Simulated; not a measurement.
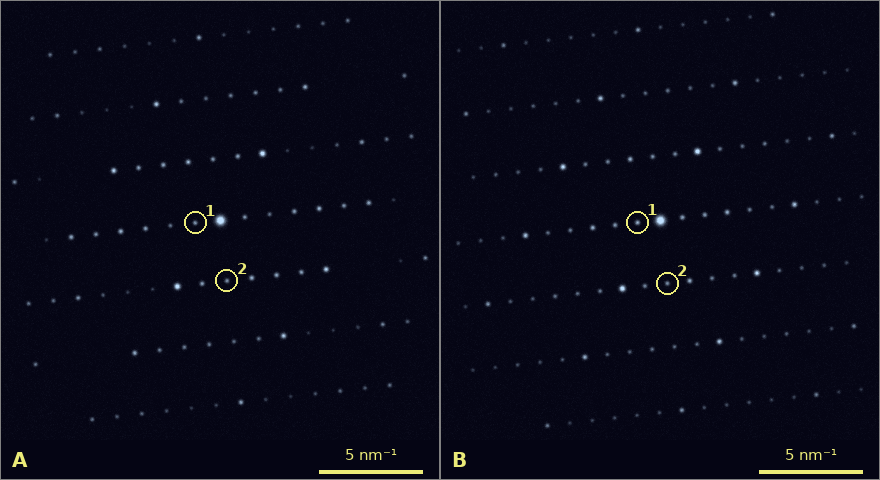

Kinematic electron diffraction patterns (120 kV, B = 0.5 Å², same scale) along [010] of the run's own cell, for the start and the end of one relaxation of AgBr3 with the program, DFT, PAW plane waves, r2scan. k mesh 10×10×4. The start is a generated model structure, and the relaxation ends in the nearest stationary point of its symmetry, not necessarily the ground state. Spot 1 is 0 0 -1 and spot 2 is -1 0 0 in both.

Start structure:

```
CELL_PARAMETERS angstrom
3.72332 0.00000 0.00000
-1.86166 3.22449 0.00000
0.00000 0.00000 9.11811
ATOMIC_POSITIONS crystal
Br 0.00000 0.00000 0.00000
Br 0.33333 0.66667 0.33333
Br 0.66667 0.33333 0.66667
Ag 0.00000 0.00000 0.50000
```

Question: Which pattern belongs to the start structure, and which to the relaxed one?

Answer: B is the start: its cell gives d(1) = 9.118 Å, d(2) = 3.224 Å and an angle of 90.0°. A is the relaxed structure, with d(1) = 8.242 Å (-9.6 %), d(2) = 3.363 Å (+4.3 %) and 90.0°.

Question: Name reflections whose intensity changes strongly on relaxation.

Answer: 1 0 -5, 1 0 -6, 2 0 5 fade out of sight; 1 0 6 goes from 2.6 to 12 % of the strongest spot; 0 0 4 goes from 6.8 to 24 % of the strongest spot; 0 0 2 goes from 14 to 4.9 % of the strongest spot.

Question: Summarise the relaxation behind the change.

Answer: The volume changed by -1.7 % to 26.91 Å³ an atom; with the mean shift removed, the atoms moved by up to 0.21 Å relative to the cell; the space group stayed P-3m1 (No. 164); the free energy fell by 54 meV an atom. Relaxed cell: a = 3.883 Å, b = 3.883 Å, c = 8.242 Å, α = 90.00°, β = 90.00°, γ = 120.00°.

The run behind this (4 atoms in its input) needed 1.7 min on 2 threads (processor not recorded). Launch command: `dft run input.yaml --threads 2 --pin off --max-ram 2560MiB --backend cpu --events-out ev --progress --plain --runs-dir out`. The program was a development build.
